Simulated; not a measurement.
**Phonons of MgAu in the L11 ordering**

Question: is the lattice of MgAu in the L11 ordering stable, and if so, what are its coupling constant and resistivity?

Method: DFT PBE, scalar-relativistic, plane waves, PAW.

The structure was built from a prototype and need not be the compound's stable phase.

## (1) The starting structure

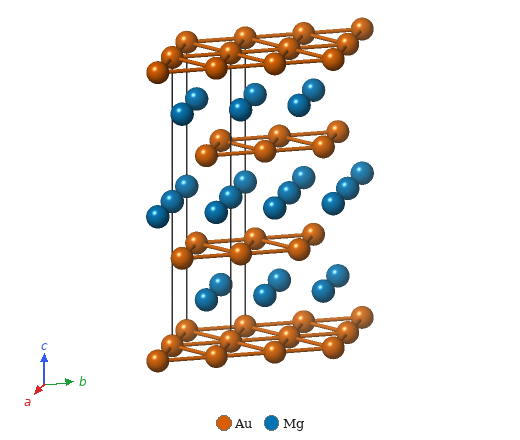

The starting structure, seen slightly off an axis (gold orange, magnesium blue). 2×3×1 cells are drawn. This picture shows the conventional cell, with its axes. Some periodic images of atoms are drawn too.

## (2) Relaxation

Lattice constant and positions set the bands and the force constants, so the cell is relaxed first.

File input.yaml:

```yaml
crystal:
  lattice:
    - [4.31743, 2.15872, 2.15872]
    - [2.15872, 4.31743, 2.15872]
    - [2.15872, 2.15872, 4.31743]
  atoms:
    - { symbol: Au, position: [0.0, 0.0, 0.0] }
    - { symbol: Mg, position: [0.5, 0.5, 0.5] }
kpoints:
  mp_grid: { grid: [12, 12, 12] }
hamiltonian:
  xc: pbe
scf:
  occupations: { method: gaussian, width: 0.1 }
output:
  forces: true
  stress: true
  eigenvalues: true
  write_density: true
  write_potential: true
  elf: true
  volumetric_format: npy
relax:
  adjacent_minimum: "off"
  f_tol: 0.005
  max_steps: 80
  cell: { stress_tol: 0.05 }
```

Launch:

```console
dft run input.yaml --threads 4 --pin off --max-ram 8192MiB --backend cpu --events-out ev --progress --plain --runs-dir out
```

Numbers of over 12 decimals in the logs are rounded to 6 here.

The log of the run:

```text
basis.fft_grid_basis auto: the FFT boxes are laid along the combinations [[1, -1, 0], [0, 1, 0], [0, -1, 1]] of the cell's own vectors, 3.053, 5.288 and 3.053 Å long. The dense box has 24×36×24 points. Along the cell's own vectors, as sized, it would have 36×36×36, 2.25 times as many. Of the 12 symmetry operations that the crystal satisfies within crystal.symmetry.tolerance (time reversal apart; of a slab, those that [...]
Engine: dft, x86_64-unknown-linux-gnu
Pseudopotentials: kind: paw
Pseudopotential: Au, paw, valence charge 19, recommended cutoff 420 eV (normal), Au.paw
Pseudopotential: Mg, paw, valence charge 10, recommended cutoff 420 eV (normal), Mg.paw
Functional definition: PBE
  parameter kappa = 0.804
  parameter beta = 0.066725
  exchange = pbe_x(kappa = kappa, mu = beta*pi^2/3)
  correlation = pbe_c(beta = beta)
Crystal: 2 atoms, lattice volume = 40.239 Å³
Basis set: ecut = 420 eV, 803 PW (Γ), FFT grids on a1−a2, a2, −a2+a3, exchange–correlation on 48×72×48 points (8 copies of the dense FFT grid, shifted against one another)
Bands: 19, of which v1, the nominal top of the filled ones, is band 15 counted from 1 (14 counted from 0)
Symmetry: 12 space group operations
Space group: R-3m (ITA 166), of the structure as read, at distance tolerance 3.4e-5 Å
k-points: 189 of 1728
Non-local potential: Au, projectors of the file, l = 0: 3, l = 1: 2, l = 2: 2, l = 3: 1
Non-local potential: Mg, projectors of the file, l = 0: 3, l = 1: 2, l = 2: 1
PAW form: soft (Blöchl's): semilocal exchange-correlation on the pseudo side does not see the compensation charge
PAW one-centre angular grid: Au, 590 points (default); XC on 64 Gauss nodes
PAW one-centre angular grid: Mg, 110 points (default); XC on 64 Gauss nodes
Initial density: superposition of atomic densities (neutral atoms: chi_scale 0, normalization atom), corrected by the library's trained network
Initial wavefunctions: pseudopotential atomic-orbital guess
Functional: x = pbe(κ = 0.804, μ = 0.219515), c = pbe(β = 0.066725)
SCF iter   1: F=—  HF=-15073.651080 eV  |F-HF|=—  |Δ(HF+E_count)|=         —  Δρ=2.18e-3  dr2=1.79e-3  ethr=1.77e-3  ⟨swp⟩=5.0  Hψ=15099  notcnv=0
preconditioner: auto → Kerker (q_TF=auto, 2.583 Å⁻¹)  [metal: Δε(μ)=0.023 eV  Ē_g=9.602 eV  σ=0.100 eV  W_gap=0.13  n_scr=16 (ndim 8)  ℏωp=21.1 eV  f_vac=0.000  D(μ)=0.97/eV (n_scr^D=2)]
SCF iter   2: F=—  HF=-15073.651675 eV  |F-HF|=—  |Δ(HF+E_count)|=   5.95e-4  Δρ=1.08e-3  dr2=3.37e-4  ethr=6.17e-6  ⟨swp⟩=2.0  Hψ=6302  notcnv=0
SCF iter   3: F=—  HF=-15073.651632 eV  |F-HF|=—  |Δ(HF+E_count)|=   4.29e-5  Δρ=3.15e-4  dr2=4.19e-5  ethr=1.16e-6  ⟨swp⟩=1.4  Hψ=3920  notcnv=0
SCF iter   4: F=—  HF=-15073.651610 eV  |F-HF|=—  |Δ(HF+E_count)|=   2.22e-5  Δρ=7.98e-5  dr2=2.71e-6  ethr=1.44e-7  ⟨swp⟩=2.4  Hψ=6009  notcnv=0
SCF iter   5: F=—  HF=-15073.651610 eV  |F-HF|=—  |Δ(HF+E_count)|=   3.66e-7  Δρ=1.61e-5  dr2=1.12e-7  ethr=9.34e-9  ⟨swp⟩=1.7  Hψ=4507  notcnv=0
SCF iter   6: F=-15073.651610 eV  HF=-15073.651610 eV  |F-HF|=2.22e-9  |Δ(HF+E_count)|=   1.71e-8  Δρ=3.23e-6  dr2=5.76e-9  ethr=3.45e-10  ⟨swp⟩=8.7  Hψ=20482  notcnv=0
SCF 1 converged in 6 iterations: F = -15073.651610 eV  dr2 = 5.76e-9
  greatest PAW one-centre occupation: 1.000 electrons in one spin orbital (limit 2), on the Au atom at site 0 (counted from 0), in its partial waves of l = 0
relax step   1: F+E_penalty+E_count = -15073.65160952 eV  Δ(F+E_penalty+E_count) = +0.000e0 eV  max|allowed force component| = 1.578e-29 eV/Å  Δτ_max = 0.0000 Å  P = -5.080 GPa  Ω = 40.239 Å³  (6 SCF iters, dr2 threshold 1.00e-7 eV, accepted)
Crystal: 2 atoms, lattice volume = 38.078 Å³
Basis set: ecut = 420 eV, 729 PW (Γ), FFT grids on a1−a2, a2, −a2+a3, exchange–correlation on 48×72×48 points (8 copies of the dense FFT grid, shifted against one another)
Initial density: handed on by an earlier stage of this run
Initial wavefunctions: those handed on with the density
iter 1 solved again at ethr=2.18e-4 eV; its pass at ethr=3.10e-3 eV (dr2=6.32e-2 eV) is discarded
SCF iter   1: F=—  HF=-15073.794546 eV  |F-HF|=—  |Δ(HF+E_count)|=         —  Δρ=8.61e-3  dr2=6.24e-2  ethr=2.18e-4  ⟨swp⟩=1.0  Hψ=20154  notcnv=0
preconditioner: auto → Kerker (q_TF=auto, 2.607 Å⁻¹)  [metal: Δε(μ)=0.011 eV  Ē_g=9.847 eV  σ=0.100 eV  W_gap=0.06  n_scr=14 (ndim 8)  ℏωp=21.7 eV  f_vac=0.000  D(μ)=0.88/eV (n_scr^D=2)]
SCF iter   2: F=—  HF=-15073.782685 eV  |F-HF|=—  |Δ(HF+E_count)|=   1.19e-2  Δρ=3.61e-3  dr2=1.22e-2  ethr=2.15e-4  ⟨swp⟩=1.9  Hψ=3866  notcnv=0
SCF iter   3: F=—  HF=-15073.780225 eV  |F-HF|=—  |Δ(HF+E_count)|=   2.46e-3  Δρ=1.50e-3  dr2=1.75e-3  ethr=4.22e-5  ⟨swp⟩=1.6  Hψ=3821  notcnv=0
SCF iter   4: F=—  HF=-15073.779728 eV  |F-HF|=—  |Δ(HF+E_count)|=   4.97e-4  Δρ=3.36e-4  dr2=9.04e-5  ethr=6.04e-6  ⟨swp⟩=2.5  Hψ=6085  notcnv=0
SCF iter   5: F=—  HF=-15073.779698 eV  |F-HF|=—  |Δ(HF+E_count)|=   3.07e-5  Δρ=7.75e-5  dr2=2.71e-6  ethr=3.12e-7  ⟨swp⟩=1.6  Hψ=3849  notcnv=0
SCF iter   6: F=-15073.779698 eV  HF=-15073.779698 eV  |F-HF|=1.94e-8  |Δ(HF+E_count)|=   5.87e-8  Δρ=1.71e-5  dr2=9.52e-8  ethr=6.90e-10  ⟨swp⟩=7.8  Hψ=25574  notcnv=0
SCF 2 converged in 6 iterations: F = -15073.779698 eV  dr2 = 9.52e-8
relax step   2: F+E_penalty+E_count = -15073.77969768 eV  Δ(F+E_penalty+E_count) = -1.281e-1 eV  max|allowed force component| = 1.357e-28 eV/Å  Δτ_max = 0.0000 Å  P = -1.874 GPa  Ω = 38.078 Å³  energy of the carried Pulay correction = +3.766e-4 eV  (6 SCF iters, dr2 threshold 2.00e-7 eV, accepted)
Crystal: 2 atoms, lattice volume = 37.054 Å³
Basis set: ecut = 420 eV, 711 PW (Γ), FFT grids on a1−a2, a2, −a2+a3, exchange–correlation on 48×72×48 points (8 copies of the dense FFT grid, shifted against one another)
iter 1 solved again at ethr=3.19e-5 eV; its pass at ethr=3.10e-3 eV (dr2=9.24e-3 eV) is discarded
SCF iter   1: F=—  HF=-15073.846342 eV  |F-HF|=—  |Δ(HF+E_count)|=         —  Δρ=4.87e-3  dr2=8.39e-3  ethr=3.19e-5  ⟨swp⟩=2.2  Hψ=21447  notcnv=0
preconditioner: auto → Kerker (q_TF=auto, 2.619 Å⁻¹)  [metal: Δε(μ)=0.008 eV  Ē_g=10.200 eV  σ=0.100 eV  W_gap=0.05  n_scr=14 (ndim 8)  ℏωp=22.0 eV  f_vac=0.000  D(μ)=0.67/eV (n_scr^D=2)]
SCF iter   2: F=—  HF=-15073.844661 eV  |F-HF|=—  |Δ(HF+E_count)|=   1.68e-3  Δρ=2.48e-3  dr2=1.48e-3  ethr=2.89e-5  ⟨swp⟩=1.9  Hψ=4554  notcnv=0
SCF iter   3: F=—  HF=-15073.844403 eV  |F-HF|=—  |Δ(HF+E_count)|=   2.58e-4  Δρ=7.76e-4  dr2=1.50e-4  ethr=5.09e-6  ⟨swp⟩=2.0  Hψ=4616  notcnv=0
SCF iter   4: F=—  HF=-15073.844380 eV  |F-HF|=—  |Δ(HF+E_count)|=   2.29e-5  Δρ=1.35e-4  dr2=7.76e-6  ethr=5.17e-7  ⟨swp⟩=2.1  Hψ=5935  notcnv=0
SCF iter   5: F=—  HF=-15073.844378 eV  |F-HF|=—  |Δ(HF+E_count)|=   1.54e-6  Δρ=4.41e-5  dr2=1.02e-6  ethr=2.67e-8  ⟨swp⟩=2.6  Hψ=5027  notcnv=0
SCF iter   6: F=-15073.844378 eV  HF=-15073.844378 eV  |F-HF|=1.07e-8  |Δ(HF+E_count)|=   4.05e-7  Δρ=1.37e-5  dr2=5.60e-8  ethr=6.90e-10  ⟨swp⟩=9.5  Hψ=25432  notcnv=0
SCF 3 converged in 6 iterations: F = -15073.844378 eV  dr2 = 5.60e-8
relax step   3: F+E_penalty+E_count = -15073.84437777 eV  Δ(F+E_penalty+E_count) = -6.468e-2 eV  max|allowed force component| = 4.207e-29 eV/Å  Δτ_max = 0.0000 Å  P = +0.753 GPa  Ω = 37.054 Å³  energy of the carried Pulay correction = +5.864e-4 eV  (6 SCF iters, dr2 threshold 2.00e-7 eV, accepted)
[...]
relax step   4: F+E_penalty+E_count = -15073.87083222 eV  Δ(F+E_penalty+E_count) = -2.645e-2 eV  max|allowed force component| = 3.366e-29 eV/Å  Δτ_max = 0.0000 Å  P = +0.646 GPa  Ω = 37.774 Å³  energy of the carried Pulay correction = +5.018e-4 eV  (7 SCF iters, dr2 threshold 2.00e-7 eV, accepted)
[...]
relax step   5: F+E_penalty+E_count = -15073.89592601 eV  Δ(F+E_penalty+E_count) = -2.509e-2 eV  max|allowed force component| = 6.837e-29 eV/Å  Δτ_max = 0.0000 Å  P = +0.590 GPa  Ω = 38.860 Å³  energy of the carried Pulay correction = +3.843e-4 eV  (7 SCF iters, dr2 threshold 2.00e-7 eV, accepted)
[...]
relax step   6: F+E_penalty+E_count = -15073.89650902 eV  Δ(F+E_penalty+E_count) = -5.830e-4 eV  max|allowed force component| = 1.683e-29 eV/Å  Δτ_max = 0.0000 Å  P = -0.225 GPa  Ω = 39.245 Å³  energy of the carried Pulay correction = +3.198e-4 eV  (6 SCF iters, dr2 threshold 2.00e-7 eV, accepted)
[...]
relax step   7: F+E_penalty+E_count = -15073.89663089 eV  Δ(F+E_penalty+E_count) = -1.219e-4 eV  max|allowed force component| = 2.840e-29 eV/Å  Δτ_max = 0.0000 Å  P = -0.002 GPa  Ω = 39.107 Å³  energy of the carried Pulay correction = +3.410e-4 eV  (5 SCF iters, dr2 threshold 1.40e-7 eV, accepted)
[...]
relax step   8: F+E_penalty+E_count = -15073.89696774 eV  Δ(F+E_penalty+E_count) = -3.368e-4 eV  max|allowed force component| = 5.101e-29 eV/Å  Δτ_max = 0.0000 Å  P = +0.041 GPa  Ω = 39.107 Å³  stress off target by 5.08e-2 GPa  SCF on the basis re-selected at this cell (its energy is not comparable with the rows above)  (7 SCF iters)
[...]
relax step   9: F+E_penalty+E_count = -15073.89697295 eV  Δ(F+E_penalty+E_count) = -5.213e-6 eV  max|allowed force component| = 1.788e-29 eV/Å  Δτ_max = 0.0000 Å  P = +0.001 GPa  Ω = 39.144 Å³  energy of the carried Pulay correction = -5.732e-6 eV  (6 SCF iters, dr2 threshold 6.44e-9 eV, accepted)
iter 1 solved again at ethr=8.84e-9 eV; its pass at ethr=3.10e-3 eV (dr2=2.56e-6 eV) is discarded
SCF iter   1: F=—  HF=-15073.896975 eV  |F-HF|=—  |Δ(HF+E_count)|=         —  Δρ=2.70e-6  dr2=1.34e-9  ethr=8.84e-9  ⟨swp⟩=4.6  Hψ=27295  notcnv=0
preconditioner: auto → Kerker (q_TF=auto, 2.595 Å⁻¹)  [metal: Δε(μ)=0.023 eV  Ē_g=9.970 eV  σ=0.100 eV  W_gap=0.13  n_scr=14 (ndim 8)  ℏωp=21.4 eV  f_vac=0.000  D(μ)=0.67/eV (n_scr^D=2)]
SCF iter   2: F=—  HF=-15073.896978 eV  |F-HF|=—  |Δ(HF+E_count)|=   3.18e-6  Δρ=1.29e-6  dr2=2.72e-10  ethr=4.62e-12  ⟨swp⟩=2.3  Hψ=6459  notcnv=0
SCF iter   3: F=—  HF=-15073.896978 eV  |F-HF|=—  |Δ(HF+E_count)|=  1.04e-10  Δρ=4.34e-7  dr2=6.68e-11  ethr=1.00e-12  ⟨swp⟩=1.0  Hψ=3591  notcnv=0
SCF iter   4: F=-15073.896978 eV  HF=-15073.896978 eV  |F-HF|=3.64e-12  |Δ(HF+E_count)|=  1.46e-11  Δρ=1.07e-7  dr2=6.93e-12  ethr=1.00e-12  ⟨swp⟩=6.1  Hψ=15877  notcnv=0
SCF 10 converged in 4 iterations: F = -15073.896978 eV  dr2 = 6.93e-12
relax step  10: F+E_penalty+E_count = -15073.89697788 eV  Δ(F+E_penalty+E_count) = -4.930e-6 eV  max|allowed force component| = 3.576e-29 eV/Å  Δτ_max = 0.0000 Å  P = +0.001 GPa  Ω = 39.144 Å³  stress off target by 1.54e-2 GPa  SCF on the basis re-selected at this cell (its energy is not comparable with the rows above)  (4 SCF iters)
basis re-selected at this cell: Δ(F+E_penalty+E_count) = -4.930e-6 eV, ΔP = +0.000 GPa vs the last step (what re-selecting the basis moved, of the pressure what is left beyond the Pulay correction that the steps carried, after the strain that the cell walked since its last selection, with what the two solves' SCF thresholds leave and, on support functions, any second-order correction that the steps lacked; it is no m [...]
SCF converged after 4 iterations
Free energy (F): -15073.896978 eV
Harris-Foulkes:  -15073.896978 eV  (|F-HF|=3.64e-12)
Internal energy: -15073.893609 eV  (E = F + TS)
E sigma→0 (E₀):  -15073.895293 eV
Entropy (-TS):   -0.003369 eV (-1.685 meV/atom)
Fermi energy:    12.175401 eV
--- Per-component energies (eV) ---
  E_band       = -661.167203
  E_kinetic    = 681.125698
  E_local      = -3747.406118  (includes V_loc(G=0)·N_el)
  E_nonlocal   = 167.767420
  E_hartree    = 1470.066716
  E_xc         = -257.472483
  E_vxc        = -313.187464  (∫ρ·V_xc dr)
  E_paw        = -9998.681043  (= ΣΔE_a)
  E_vpaw       = -389.601605  (= ΣTr[D̂ρ^β])
  E_aug_tail   = 0.001385  (compensation charges beyond the density's cutoff)
  E_ewald      = -3389.295183
  E_smearing   = -0.003369  (= −TS)
  E_closure    = 0.000000  (closes the sum)
  Σ components = -15073.896978   (vs F -15073.896978, Δ=0.00e0)
--- Forces (eV/Å), atoms counted from 1 ---
  atom   1  Au     0.00000000     0.00000000    -0.00000000
  atom   2  Mg     0.00000000     0.00000000     0.00000000
  max |Σ_I F_I| component: 6.31e-29 eV/Å
--- Stress (GPa, compression-positive) ---
        0.000979      -0.008192      -0.008192
       -0.008192       0.000979      -0.008192
       -0.008192      -0.008192       0.000979
  P = ⅓ Tr σ = 0.0010 GPa (0.010 kbar)
--- Band table (eV; the first three rows and the last of 189) ---
  k-point 0: bands = [... 11 lower, 7.8987, 8.3173, 8.3173, 13.1401, 16.3479, 23.1267, 23.1267, 24.0697]
  k-point 1: bands = [... 11 lower, 7.9694, 8.2144, 8.3007, 13.2847, 16.4938, 21.6559, 22.7219, 23.4604]
  k-point 2: bands = [... 11 lower, 7.9746, 8.1436, 8.2819, 13.6317, 16.9442, 19.2885, 22.0825, 22.6075]
  k-point 188: bands = [... 11 lower, 7.8885, 7.9267, 8.4091, 8.4091, 21.8920, 22.1442, 22.1442, 24.9980]
--- Relaxed structure (8 steps of the walk, 8 accepted, 2 SCFs on fresh bases) ---
  F+E_penalty+E_count = -15073.89697788 eV   max|allowed force component| = 3.576e-29 eV/Å   (the final SCF, on the basis selected at the relaxed cell)
  cell:  # Å, volume = 39.1445 Å³
    - [3.946412, 1.608922, 1.608922]
    - [1.608922, 3.946412, 1.608922]
    - [1.608922, 1.608922, 3.946412]
  atoms:
    - { symbol: Au, position: [0, 0, 0] }
    - { symbol: Mg, position: [0.500000, 0.5, 0.500000] }
```

Wall time 14 s (4 threads of Intel Xeon Platinum 8488C (Sapphire Rapids), shared host); peak memory 0.49 GiB; 53 s of CPU time.

Step by step:

```
step  energy less that of the first step (eV)  largest force component (eV/Å)  pressure (GPa)  volume (Å³)
   1                                   0.0000                          0.0000           -5.08        40.24
   2                                  -0.1281                          0.0000           -1.87        38.08
   3                                  -0.1928                          0.0000            0.75        37.05
   4                                  -0.2192                          0.0000            0.65        37.77
   5                                  -0.2443                          0.0000            0.59        38.86
   6                                  -0.2449                          0.0000           -0.22        39.24
   7                                  -0.2450                          0.0000            0.00        39.11
  8*                                  -0.2454                          0.0000            0.04        39.11
   9                                  -0.2454                          0.0000            0.00        39.14
 10*                                  -0.2454                          0.0000            0.00        39.14
```

Relaxation steps marked * repeat the geometry before them on a plane-wave basis chosen anew for their cell, so energy and pressure can jump there.

The run keeps the 12 symmetry operations that it works with, so distortions that break them were not tested.

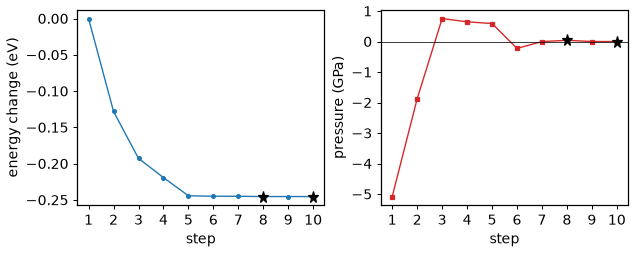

Energy and pressure along the relaxation. Stars mark steps on a basis chosen anew.

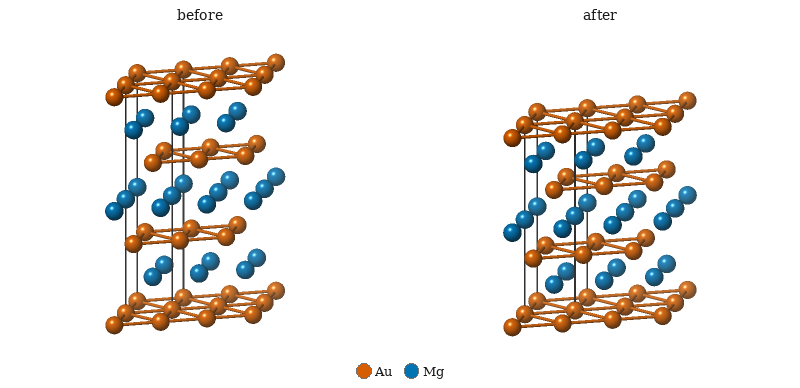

Before and after, at one scale.

```
     cell as run  before  after   change
           a (Å)   5.288  4.555  -13.9 %
           b (Å)   5.288  4.555  -13.9 %
           c (Å)   5.288  4.555  -13.9 %
           α (°)   33.56  42.55  +26.8 %
           β (°)   33.56  42.55  +26.8 %
           γ (°)   33.56  42.55  +26.8 %
volume (Å³/atom)   20.12  19.57   -2.7 %
```

The relaxed structure:

```
Au Mg
1.0
     3.94641    1.60892    1.60892
     1.60892    3.94641    1.60892
     1.60892    1.60892    3.94641
Au Mg
1 1
Direct
  0.00000 0.00000 0.00000
  0.50000 0.50000 0.50000
```

This step gave:

```yaml
pressure: 9.79e-4 GPa
volume_per_atom: 19.57 Å³
metallic_on_mesh: yes
gap_on_the_k_mesh: 0 eV
```

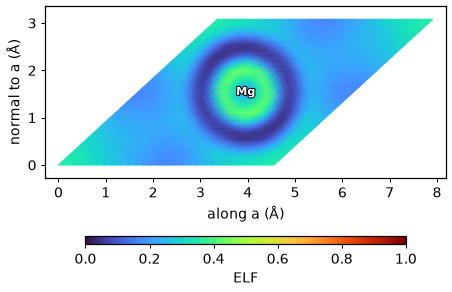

ELF in the ac plane of the cell as run, not the conventional one, at fractional y = 0.500, with atoms of Mg within 0.2 Å of it. It is the smooth field of the valence electrons, not physical close to the nuclei.

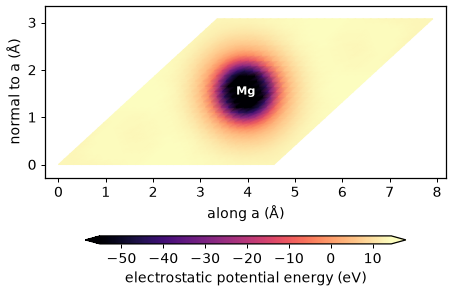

Electrostatic potential energy in the ac plane of the cell as run, not the conventional one, at fractional y = 0.500, with atoms of Mg within 0.2 Å of it. With pseudopotentials it is smooth inside the atoms' cores, unlike the true potential.

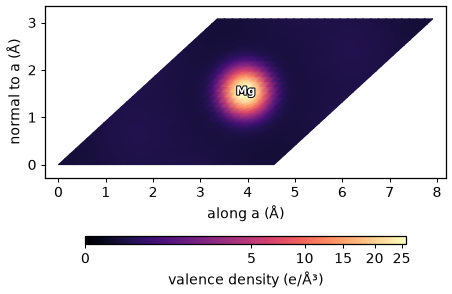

Valence density in the ac plane of the cell as run, not the conventional one, at fractional y = 0.500, with atoms of Mg within 0.2 Å of it. It is the smooth field of the valence electrons, not physical close to the nuclei. The colour scale is stretched toward low values.

The largest force is now zero by symmetry and the largest stress component 0.0082 GPa.

## (3) Relaxing tightly for phonons

No force is left; the cell is relaxed once more with another smearing and tight thresholds.

File input.yaml:

```yaml
crystal:
  lattice:
    - [3.9464117858, 1.6089215388, 1.6089215388]
    - [1.6089215388, 3.9464117858, 1.6089215388]
    - [1.6089215388, 1.6089215388, 3.9464117858]
  atoms:
    - { symbol: Au, position: [0.0, 0.0, 0.0] }
    - { symbol: Mg, position: [0.5, 0.5, 0.5] }
kpoints:
  mp_grid: { grid: [12, 12, 12] }
hamiltonian:
  xc: pbe
scf:
  occupations: { method: methfessel_paxton, width: 0.2 }
output:
  forces: true
  stress: true
  eigenvalues: true
relax:
  adjacent_minimum: "off"
  f_tol: 0.001
  max_steps: 60
  cell: { stress_tol: 0.01 }
```

The log of the run:

```text
[the first part of the log is left out]
  E_hartree    = 1469.760588
  E_xc         = -257.473310
  E_vxc        = -313.188887  (∫ρ·V_xc dr)
  E_paw        = -9998.679724  (= ΣΔE_a)
  E_vpaw       = -389.597165  (= ΣTr[D̂ρ^β])
  E_aug_tail   = 0.001386  (compensation charges beyond the density's cutoff)
  E_ewald      = -3389.817624
  E_smearing   = 0.000150  (= −TS)
  E_closure    = 0.000000  (closes the sum)
  Σ components = -15073.895216   (vs F -15073.895216, Δ=0.00e0)
[...]
--- Stress (GPa, compression-positive) ---
        0.000576       0.000089       0.000089
        0.000089       0.000576       0.000089
        0.000089       0.000089       0.000576
  P = ⅓ Tr σ = 0.0006 GPa (0.006 kbar)
--- Band table (eV; the first three rows and the last of 189) ---
[...]
--- Relaxed structure (4 steps of the walk, 4 accepted, 1 SCFs on fresh bases) ---
[...]
cell:  # Å, volume = 39.1266 Å³
    - [3.947286, 1.611223, 1.611223]
    - [1.611223, 3.947286, 1.611223]
    - [1.611223, 1.611223, 3.947286]
  atoms:
    - { symbol: Au, position: [0, 0, 0] }
    - { symbol: Mg, position: [0.500000, 0.500000, 0.5] }
```

The job ended after 6.5 s (4 threads; peak memory 0.5 GiB; 24 s of CPU time).

Relaxation path:

```
step  energy less that of the first step (eV)  largest force component (eV/Å)  pressure (GPa)  volume (Å³)
   1                                   0.0000                          0.0000            0.00        39.14
   2                                   0.0000                          0.0000            0.00        39.14
   3                                   0.0000                          0.0000           -0.01        39.13
   4                                   0.0000                          0.0000            0.00        39.13
   5                                   0.0000                          0.0000            0.00        39.13
```

The log counts 1 steps on a newly chosen plane-wave basis, not all of them marked here; energy and pressure can jump at such steps.

```
conventional cell, symmetrised  before   after  change
                         a (Å)   3.306   3.304  -0.1 %
                         b (Å)   3.306   3.304  -0.1 %
                         c (Å)  12.409  12.418  +0.1 %
              volume (Å³/atom)   19.57   19.56  -0.0 %
```

Final coordinates:

```cif
data_structure
_symmetry_space_group_name_H-M 'P 1'
_symmetry_Int_Tables_number 1
_cell_length_a 4.5578
_cell_length_b 4.5578
_cell_length_c 4.5578
_cell_angle_alpha 42.498
_cell_angle_beta 42.498
_cell_angle_gamma 42.498
_cell_volume 39.13
loop_
_atom_site_label
_atom_site_type_symbol
_atom_site_fract_x
_atom_site_fract_y
_atom_site_fract_z
_atom_site_occupancy
Au1 Au 0.00000 0.00000 0.00000 1
Mg2 Mg 0.50000 0.50000 0.50000 1
```

This step gave:

```
pressure        : 5.76e-4 GPa
volume per atom : 19.56 Å³
```

The largest force is now zero by symmetry and the largest stress component 5.8e-4 GPa, small enough for phonons.

[end of part 1 of 2]

[Logs are printed without paths, hosts, clocks, repeated set-up lines and the standing remarks that a program may print on its own settings, such as how far it seeks lower states.]

[Hosts, paths, dates, database ids (printed as entryN), source tags and the programs' standing remarks are cut or masked in the printed files.]
